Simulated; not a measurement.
**AlClH4O2: density, localisation and related maps**

```yaml
atoms:
  - { symbol: Al, position_ang: [-0.0408, -0.5657, -0.4729] }
  - { symbol: H, position_ang: [-1.0113, -1.7931, -0.6489] }
  - { symbol: O, position_ang: [-0.5116, 1.0148, -0.9613] }
  - { symbol: O, position_ang: [-0.0826, 0.0732, 1.3834] }
  - { symbol: H, position_ang: [0.7981, 0.0329, 1.7786] }
  - { symbol: Cl, position_ang: [2.0508, -1.0187, -0.5267] }
  - { symbol: H, position_ang: [-0.8912, 1.2493, -1.8040] }
  - { symbol: H, position_ang: [-0.3115, 1.0073, 1.2520] }
```

The reactant side of a reaction path; geometry: PBE0-D4/def2-TZVP.

The calculation used RKS PBE0-D4/def2-TZVPP.

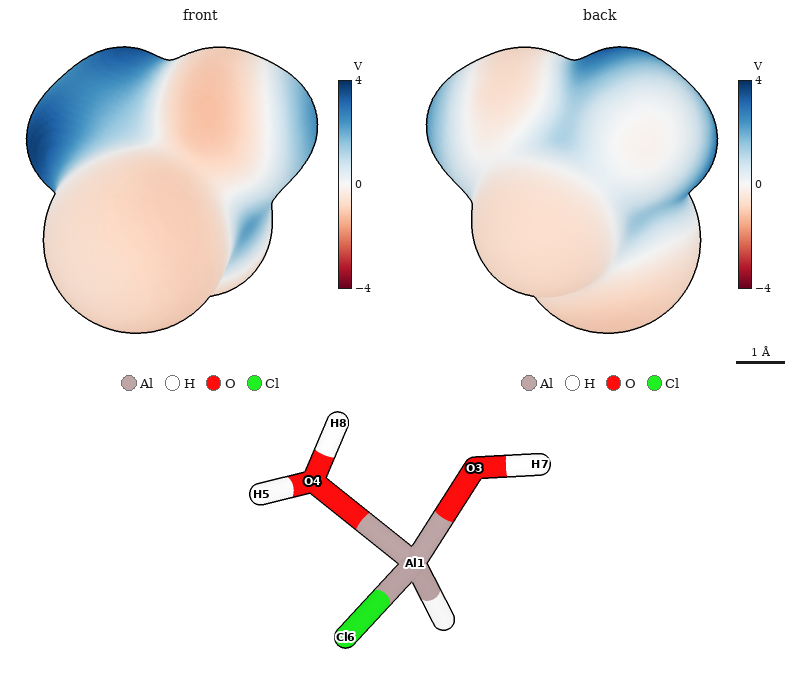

Figure 1. The electrostatic potential painted on the density surface at 0.002 e/bohr³, seen from the front and from behind; red is negative and blue positive. The bare structure is drawn below in the same view.

Question: Where is the surface potential most negative and most positive?

Answer: The most negative region (about −1.2 V) lies over O3, the most positive (about +3.6 V) over H5. O3 is a likely acceptor of a hydrogen bond.

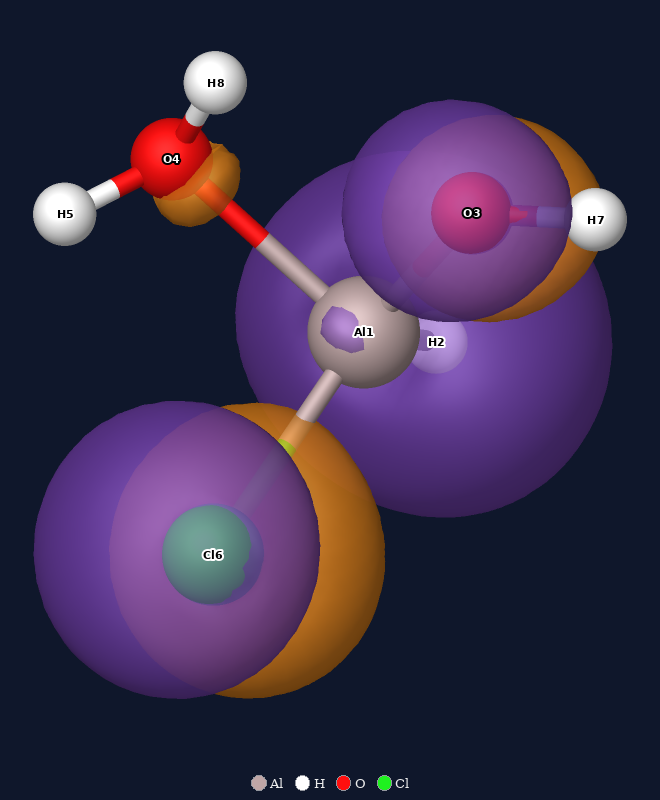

Figure 2. The HOMO at ±0.08 Å⁻³ᐟ² (orange and purple are the two phases), seen at a tilt.

Question: Describe this orbital and give its energy.

Answer: It lies mainly on H2 (about 35 %), Cl6 (about 30 %), Al1 (about 20 %) and O3 (about 15 %). Its energy is −8.19 eV.

Cost: the PBE0-D4/def2-TZVPP run behind this (8 atoms in its input) took 1.6 s on 4 threads of Arm Neoverse V2. Launch command: `dft run in.yaml --threads 4 --pin off --events-out ev --progress --plain --max-ram 9574MiB`. The host was shared, and the program was a development build.
